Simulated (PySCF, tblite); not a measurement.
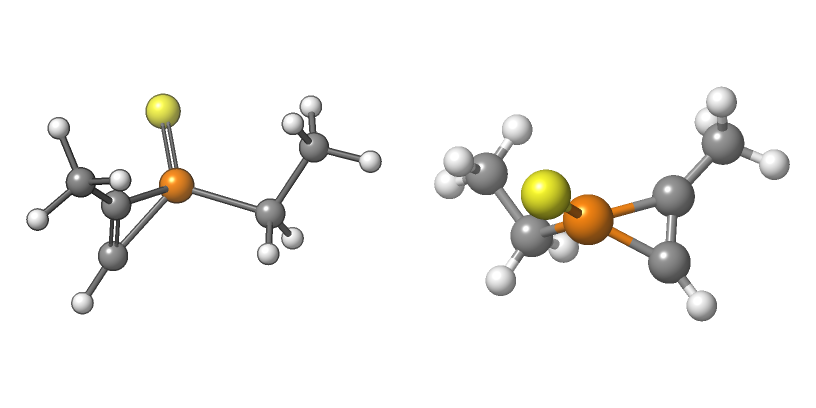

Two views of one molecule. Colours: carbon grey, phosphorus orange, sulfur yellow, hydrogen white.

Computed geometry: GFN2-xTB optimisation. A GFN2-xTB frequency run at this geometry shows a minimum.

Describe the molecule.

Formula C5H9PS. Its SMILES string is `CC[P@@]1(=S)C=C1C`. Independent rings (smallest set): 1 of 3 members. Among its groups: alkene. This geometry has C1 symmetry. Coordination, clear cases only: 3 C tetrahedral.

The parts below concern this one geometry. Atoms keep their numbers from picture to picture.

**Geometry**

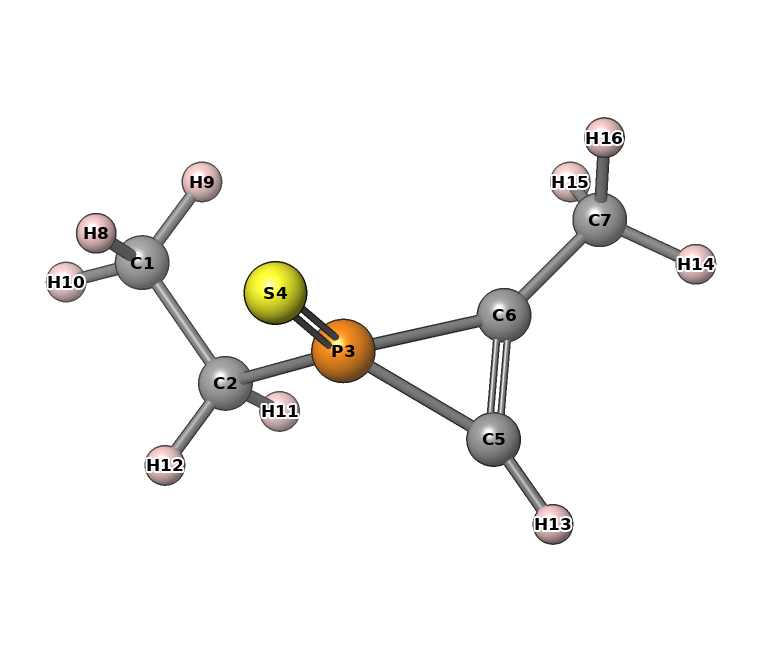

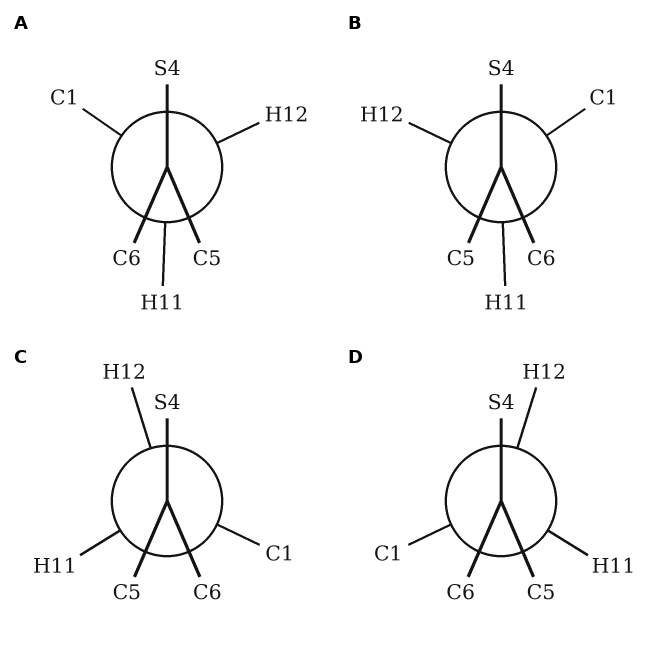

Distant atoms are faded towards the background colour. Bonds that would overlap in a projection are set slightly apart. A GFN2-xTB frequency run at this geometry shows a minimum.

Which Newman projection shows the view along P3–C2, with P3 in front?

Answer. B. The torsion angle S4–P3–C2–C1 is 55°, synclinal (gauche).

**Electronic properties**

A GFN2-xTB frequency run at this geometry shows a minimum. Method: PBE0/pcSseg-1, gas phase (PySCF 2.14.0).

Give the HOMO energy (Kohn–Sham orbital) at this level.

Answer. −6.27 eV.

Estimate the LUMO energy (Kohn–Sham orbital).

Answer. −0.55 eV.

Estimate the dipole moment.

Answer. 4.81 D.

**Charges**

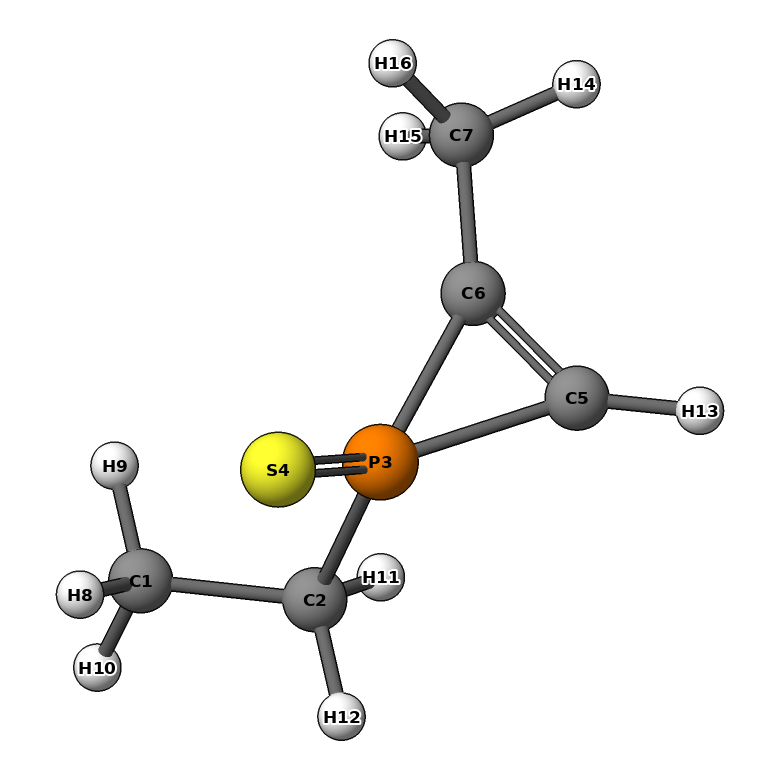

The questions are on IAO charges. A GFN2-xTB frequency run at this geometry shows a minimum. Properties computed with PBE0/pcSseg-1, gas phase (PySCF 2.14.0).

List the IAO charges.

```tsv
atom	value (e)
C1	−0.42
C2	−0.46
P3	1.00
S4	−0.58
C5	−0.38
C6	−0.16
C7	−0.44
H8	0.16
H9	0.14
H10	0.15
H11	0.16
H12	0.16
H13	0.17
H14	0.16
H15	0.17
H16	0.18
```

**NMR shielding**

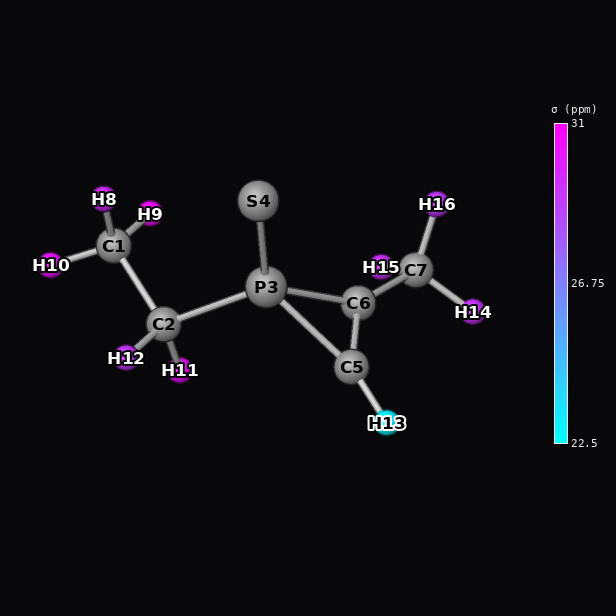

Atoms are coloured by their isotropic NMR shieldings (H only, the others grey). A GFN2-xTB frequency run at this geometry shows a minimum. Level of theory: GIAO PBE0/pcSseg-1 NMR shielding, non-relativistic, gas phase (PySCF 2.14.0).

Give the isotropic NMR shieldings of the H atoms atom by atom.

| atom | σ (ppm) |
| --- | --- |
| H8 | 29.60 |
| H9 | 30.67 |
| H10 | 30.37 |
| H11 | 30.50 |
| H12 | 29.19 |
| H13 | 22.92 |
| H14 | 29.20 |
| H15 | 29.39 |
| H16 | 29.04 |

The geometry is semi-empirical. Around P such bond lengths and angles can be off by a tenth of an ångström or more and by several degrees, and values that hang on the shape move with them.

Wall time with 16 atoms in the input: PBE0/pcSseg-1 NMR shielding in PySCF, 20 s, on one thread of Arm Neoverse V2. The hosts were shared with other jobs.
